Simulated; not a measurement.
# Band structure of RhI₃ bilayer in an electric field

RhI₃ bilayer, a = 6.784 Å in the plane. A PBE calculation by the program (a plane-wave cutoff of 420 eV and 6 × 6 × 1 k-points). The field stands at right angles to the layer. Each panel has its zero at its own valence-band top.

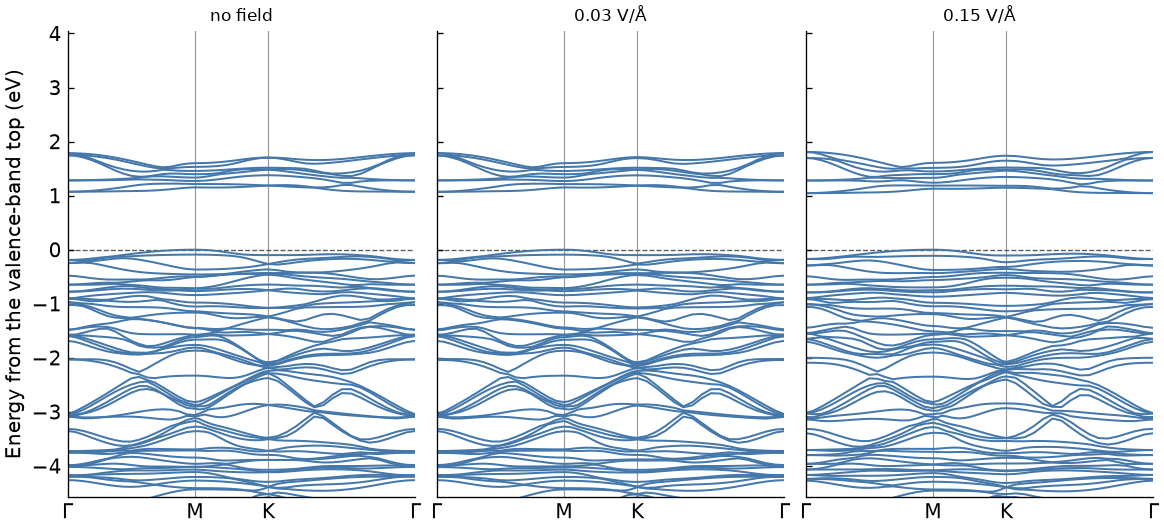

| field | gap on the path (eV) | smallest vertical gap (eV) | valence top | conduction bottom |
| --- | --- | --- | --- | --- |
| no field | 1.07 | 1.13 | M | Γ |
| 0.03 V/Å | 1.07 | 1.13 | M | Γ |
| 0.15 V/Å | 1.05 | 1.10 | M | Γ |

The gap on this path is largest with no field, 1.07 eV, and smallest with 0.15 V/Å, 1.05 eV. Gaps from PBE tend to fall short of measured ones, often by a third or more. Spin–orbit coupling is left out.

Measured cost of the runs behind these results (PBE-D3(BJ), RhI3, 16 atoms, k-mesh 6×6×1, cutoff 420 eV), all on 8 threads of AMD EPYC 7B13 (Zen 3), shared host:

| run | runs | wall time |
| --- | --- | --- |
| SCF, bands and DOS | 1 | 1.8 min |
| SCF and bands | 2 | 100 s each |
